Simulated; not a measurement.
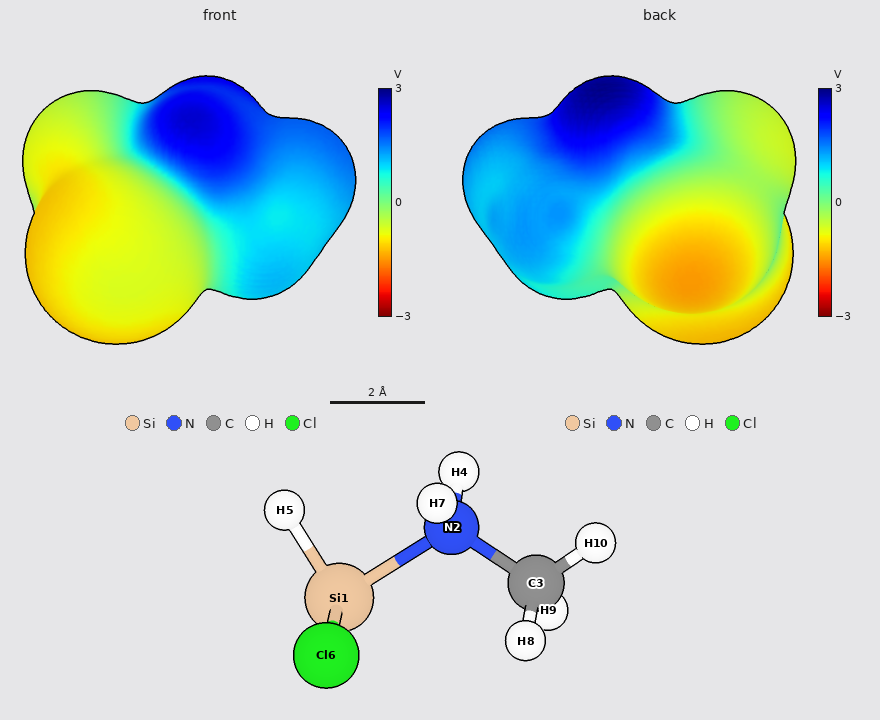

Figure. CH6ClNSi. The electrostatic potential painted on the density surface at 0.002 e/bohr³, seen from the front and from behind; red is negative and blue positive. The bare structure is drawn below in the same view.

The product side of a reaction path; geometry: PBE0-D4/def2-TZVP.

Method: RKS PBE0-D4/def2-TZVPP.

```xyz
10

Si   -1.0517    1.4085    0.4541
N    -0.0801   -0.0485   -0.5357
C     0.2254   -1.2234    0.2939
H    -0.6405   -0.3109   -1.3421
H    -0.9374    2.2345   -0.8281
Cl    0.8216    2.0805    1.2988
H     0.7772    0.3727   -0.8848
H     0.8427   -0.8972    1.1298
H    -0.7086   -1.6233    0.6876
H     0.7514   -1.9929   -0.2736
```

**Describe the electrostatic potential map.**

The most negative region (about −1.4 V, or −32 kcal/mol for a unit charge) lies over H5, the most positive (about +2.9 V, or +67 kcal/mol for a unit charge) over H4.

Run time: the PBE0-D4/def2-TZVPP run behind this (10 atoms in its input) took 1.1 s of wall time on 4 threads of AMD EPYC 9R45. The command was `dft run in.yaml --threads 4 --pin off --events-out ev --progress --plain --max-ram 9574MiB`. The host was shared, and the program was a development build.
